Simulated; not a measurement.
# Bands of H-CC-F chair monolayer along high-symmetry lines

H-CC-F chair monolayer, with a = 2.566 Å in the plane. The plot shows bands calculated with the PBE functional (a plane-wave cutoff of 420 eV and 24 × 24 × 1 k-points). Zero is the top of the valence band.

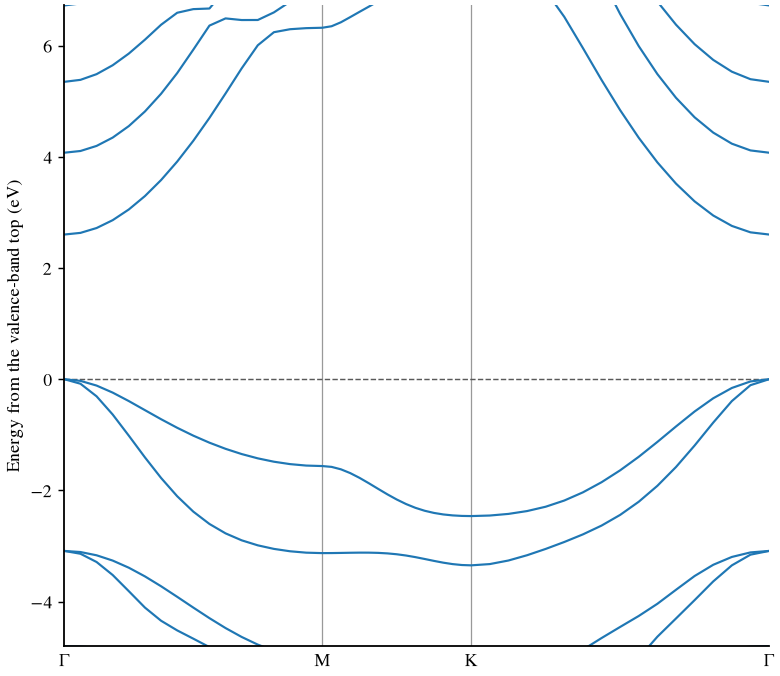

Both band edges lie at Γ on this path. The smallest gap on the path, 2.60 eV, is a vertical one to within 0.01 eV. PBE as a rule gives too small a gap, so the measured one is probably larger.

| point | highest filled (eV) | lowest empty (eV) | difference (eV) |
| --- | --- | --- | --- |
| Γ | 0.00 | 2.60 | 2.60 |
| M | −1.56 | 6.32 | 7.89 |
| K | −2.46 | 8.08 | 10.54 |

Some of these levels lie outside the frame of the plot.

The run (SCF, bands and DOS, PBE-D3(BJ), HC2F, 4 atoms, k-mesh 24×24×1, cutoff 420 eV) took 10 s on 2 threads of Arm Neoverse V1, shared host.
